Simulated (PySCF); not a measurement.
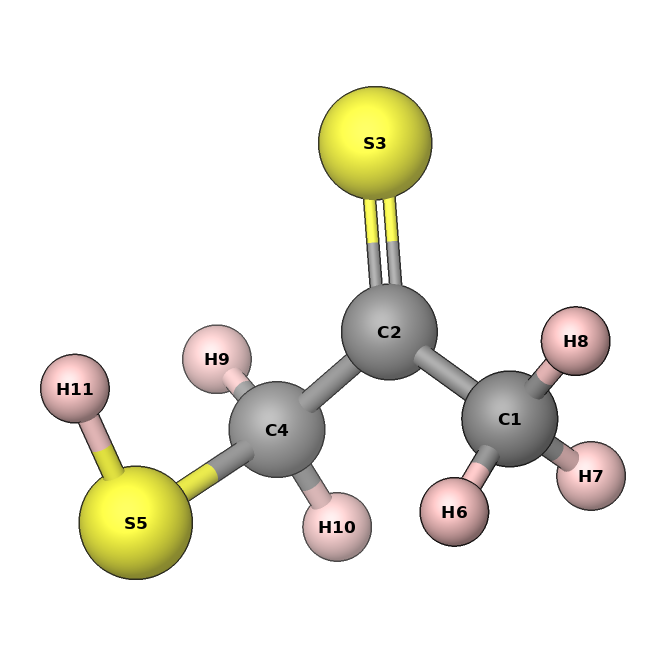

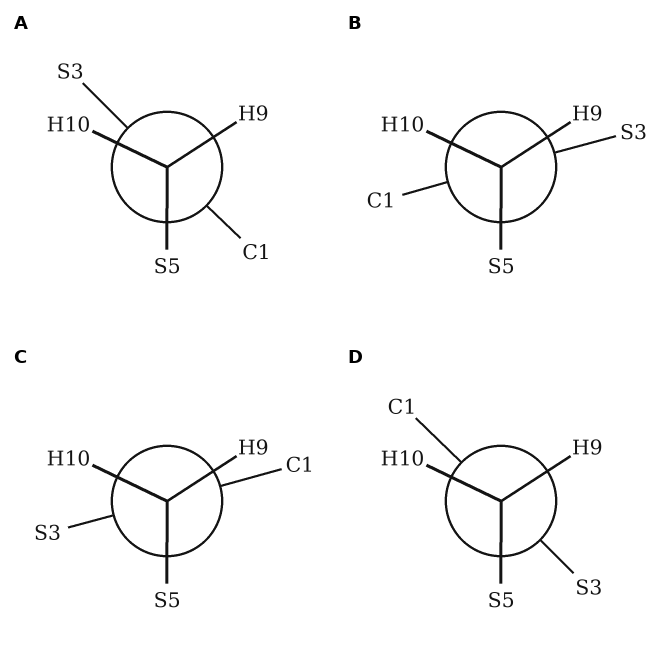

Distant atoms are faded towards the background colour. Bonds that would overlap in a projection are set slightly apart. The geometry was computed by an optimisation with PBE0-D3(BJ)/def2-SVP. No frequency run is at hand to confirm it as a minimum.

### Which Newman projection shows the view along C4–C2, with C4 in front?

B. The torsion angle S5–C4–C2–S3 is −105°, anticlinal.

Cost: the PBE0-D3(BJ)/def2-SVP geometry optimisation behind this (11 atoms in its input) took 16 s (wall time) on one thread (processor not recorded).
